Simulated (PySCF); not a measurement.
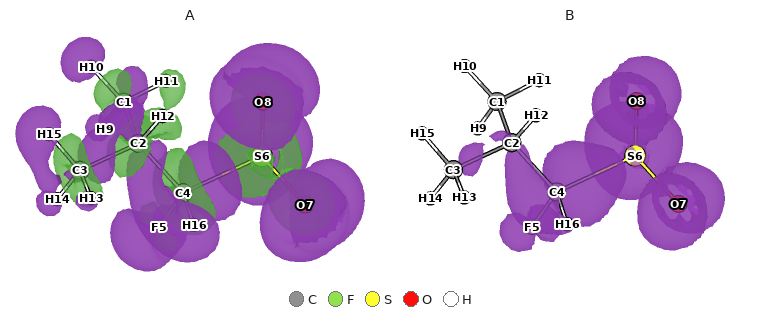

*C$_{4}$H$_{8}$FO$_{2}$S, charge −1, SMILES `CC(C)[CH](F)[S@](=O)[O-]`. The Fukui function f⁻ from two separate SCF calculations and the density of the HOMO, at ±0.01 e/Å³ (purple positive, green negative).*

Level of theory: TPSS/6-31+G* (PySCF), at a geometry from GFN2-xTB. The highest occupied Kohn–Sham orbital has positive energy, a self-interaction fault of such functionals for anions. No frequency check shows the geometry to be a minimum. GFN2-xTB bond lengths at metals and heavier atoms can be off by up to 0.1 Å and shapes distorted, which carries into these values.

**Which panel is which, and how good is the frozen-orbital picture?**

A is f⁻ (it has negative regions), B the HOMO density. The HOMO lies on S6 (30 %), O7 (24 %) and O8 (22 %); f⁻ (Hirshfeld-condensed) is largest on S6 (0.24), O7 (0.19) and O8 (0.18); the vertical detachment energy is 2.63 eV (the stability of the neutral species's solution wasn't checked). Relaxation shifts 21 % of the electron between atoms. The orbital energy is 0.24 eV.

The PySCF run behind this (16 atoms in its input) took 6.5 min on one thread of Intel Xeon at 2.5 GHz (Skylake/Cascade Lake). The host was shared, so the time is rough.
